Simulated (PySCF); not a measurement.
# C4H9BrOSi: what the fields show

```tsv
atom	x (Å)	y (Å)	z (Å)
Br	0.8832	-0.4137	3.1446
Si	0.3572	-1.0867	1.0677
C	-1.3761	-0.4919	0.6633
C	-1.3397	1.0025	0.3262
O	-0.4244	1.3196	-0.6904
C	0.9271	1.2669	-0.3144
C	1.4485	-0.1637	-0.1475
H	0.5170	-2.5679	1.0353
H	-1.7322	-1.0583	-0.2151
H	-2.0787	-0.6875	1.4888
H	-2.3247	1.3367	-0.0344
H	-1.1121	1.5855	1.2425
H	1.0872	1.8354	0.6249
H	1.4856	1.7870	-1.1080
H	1.3951	-0.6882	-1.1178
H	2.5029	-0.1639	0.1709
```

Geometry: PBE0-D3(BJ)/def2-SVP.

These are results of PySCF 2.14.0, CAM-B3LYP/def2-SVPD, SCF density, gas phase, not measurements.

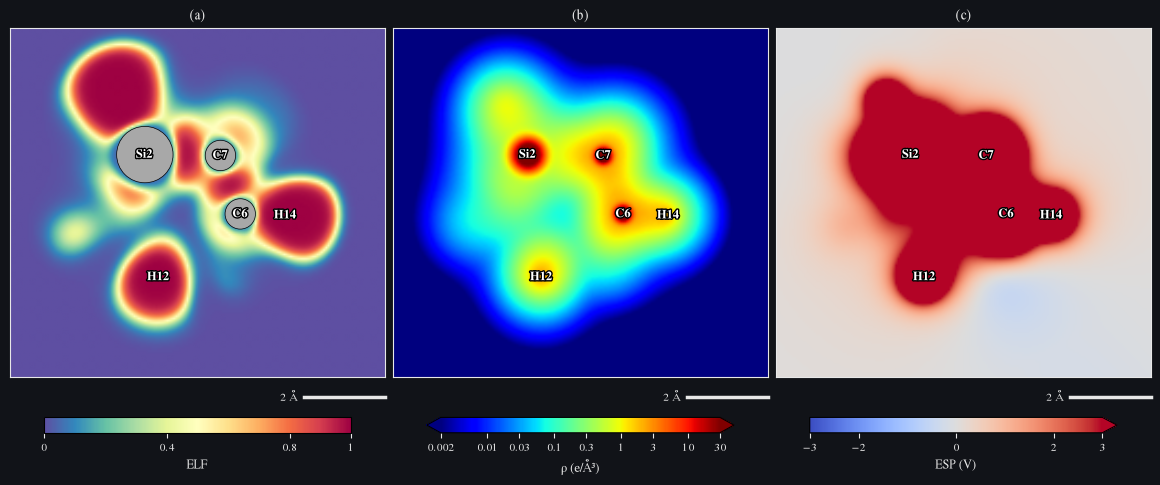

Figure 1. (a) electron localisation function; (b) total electron density; (c) electrostatic potential on the plane of atoms Si2, C7 and C6. Grey discs cover the atomic cores in the ELF map.

**What do the fields say about this system?**

Atoms in the plane: Si, C and H. C–C (1.53 Å): ρ is about 1.6 e/Å³ halfway; the ELF peaks at about 0.95 between the atoms, as expected for a shared electron pair. C–Si (1.88 Å): ρ is about 0.98 e/Å³ halfway; the ELF peaks at about 0.95 between the atoms, as expected for a shared electron pair. C–H (1.10 Å): the density is about 2 e/Å³ at the midpoint; the ELF climbs to about 1 towards the hydrogen, as it does in any bond to H; an ordinary covalent bond to hydrogen. In this plane, outside the dense part of the molecule, the potential is most negative (−0.5 V) near O5, which lies off the plane.

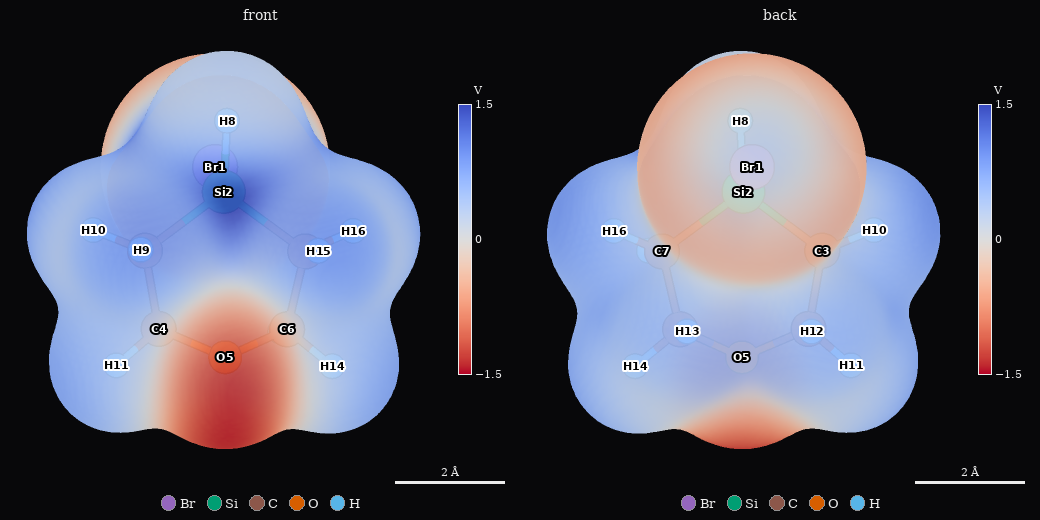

Figure 2. The electrostatic potential painted on the density surface at 0.002 e/bohr³, seen from the front and from behind; red is negative and blue positive.

**Describe the electrostatic potential map.**

The most negative region (about −1.4 V, or −32 kcal/mol for a unit charge) lies over O5, the most positive (about +1.4 V, or +32 kcal/mol for a unit charge) over Si2. Br1 shows a σ-hole: about +0.2 V at the tip opposite its bond, against about −0.4 V, or −9 kcal/mol for a unit charge on its flanks. O5 is a likely acceptor of a hydrogen bond.

Run time: the TDDFT CAM-B3LYP/def2-SVPD run behind this (16 atoms in its input) needed 2.1 min (wall time) on one thread of Arm Neoverse N1, with a peak memory of 1.2 GiB. The host was shared with other jobs.
